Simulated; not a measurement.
CuH₆NOSi₂

Input

```
crystal:
  periodic: [false, false, false]
  atoms:
    - {symbol: Cu, position_ang: [-1.969683, -0.451973, -2.958079]}
    - {symbol: N, position_ang: [-3.359204, -0.933422, -1.694832]}
    - {symbol: O, position_ang: [-0.904152, 0.085271, -0.609275]}
    - {symbol: Si, position_ang: [-2.150338, -0.917097, -0.299635]}
    - {symbol: Si, position_ang: [-0.106280, 0.300481, -2.191688]}
    - {symbol: H, position_ang: [-4.109567, -0.247559, -1.586426]}
    - {symbol: H, position_ang: [-3.812222, -1.845925, -1.777798]}
    - {symbol: H, position_ang: [-2.875096, -0.455097, 0.909422]}
    - {symbol: H, position_ang: [-1.800787, -2.356240, -0.201041]}
    - {symbol: H, position_ang: [0.304219, 1.738894, -2.141152]}
    - {symbol: H, position_ang: [1.176568, -0.463083, -2.054253]}
basis:
  gaussian:
    orbitals: def2-SVPD
hamiltonian:
  xc: {name: PBE0}
output: {forces: true, orbitals: {seedname: orbitals}}
```

Run with:

```sh
dft run input.yaml --threads 2 --pin off --max-ram 4350MiB --events-out events.jsonl --progress --plain --runs-dir runs
```

Geometry: B3LYP/6-31G*.

Method: isolated molecule in a Gaussian basis; Kohn-Sham density functional theory, functional PBE0.

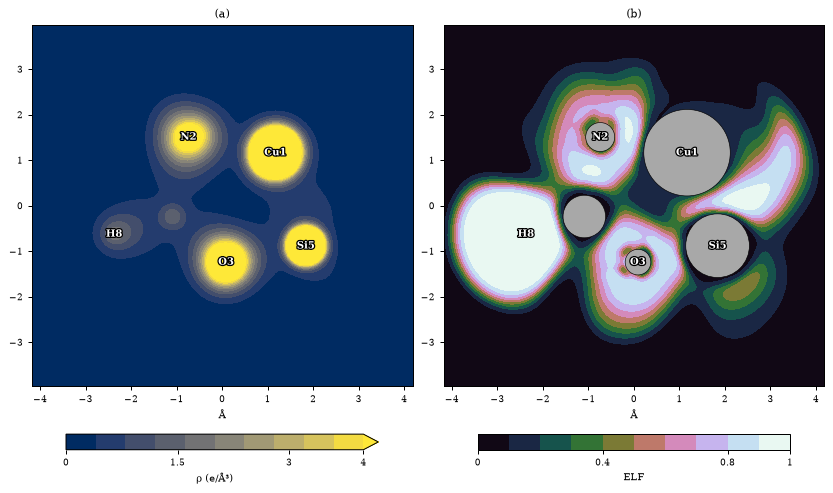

Figure 1. (a) electron density; (b) electron localisation function on the plane of atoms Cu1, Si5 and O3. Grey discs cover the atomic cores in the ELF map.

Question: Interpret the plot.

Answer:
- Atoms in the plane: Cu, N, O, Si and H.
- Cu–N (1.94 Å): the density is about 0.66 e/Å³ at the midpoint; the ELF peaks at about 0.90 in the valence shell of N, 0.6 Å from its nucleus, and is about 0.20 at the midpoint.
- Cu–Si (2.15 Å): ρ is about 0.6 e/Å³ halfway; the ELF peaks at about 0.75 between the atoms.
- Si–O (1.79 Å): ρ at the midpoint is about 0.79 e/Å³; the ELF peaks at about 0.85 between the atoms; a polar covalent bond.
- The ELF also peaks beside O3, away from the bonds: lone-pair regions.

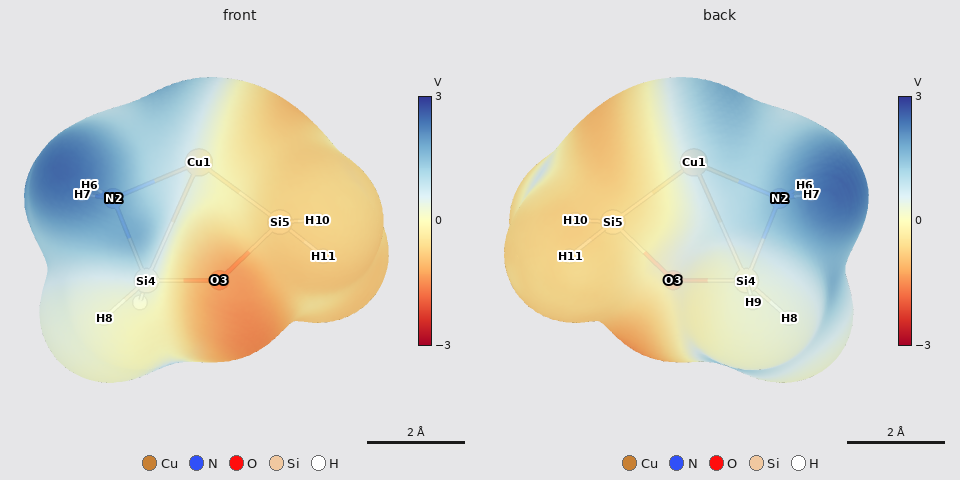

Figure 2. The electrostatic potential painted on the density surface at 0.002 e/bohr³, seen from the front and from behind; the colour scale runs from red (negative) to blue (positive).

Question: Describe the electrostatic potential map.

Answer: The most negative region (about −1.5 V, or −35 kcal/mol for a unit charge) lies over O3, the most positive (about +2.5 V, or +58 kcal/mol for a unit charge) over H6 and H7. O3 is a likely acceptor of a hydrogen bond.

Question: How polar is the molecule by this calculation?

Answer: Its dipole moment is 5.45 D.

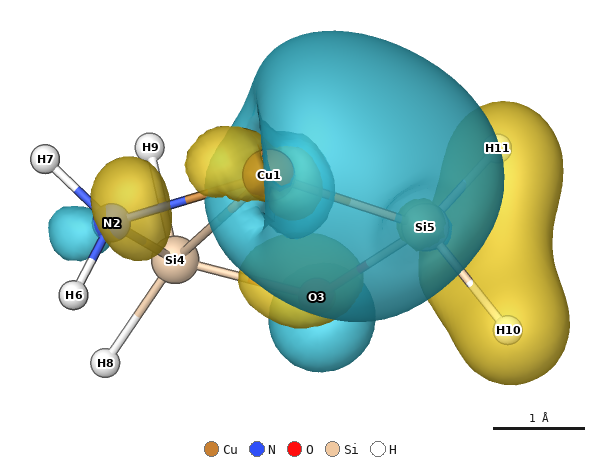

Figure 3. One frontier orbital at ±0.1 Å⁻³ᐟ² (yellow and cyan are the two phases), seen from one side.

Question: Which orbital is it: HOMO or LUMO?

Answer: The HOMO, at −5.65 eV. Its weight (Hirshfeld) is mainly on Cu1 (about 45 %), Si5 (about 35 %) and O3 (about 5 %).

The run behind this (11 atoms in its input) took 9 s on 2 threads of Arm Neoverse V2. The host was shared with other jobs. The program was a development build.
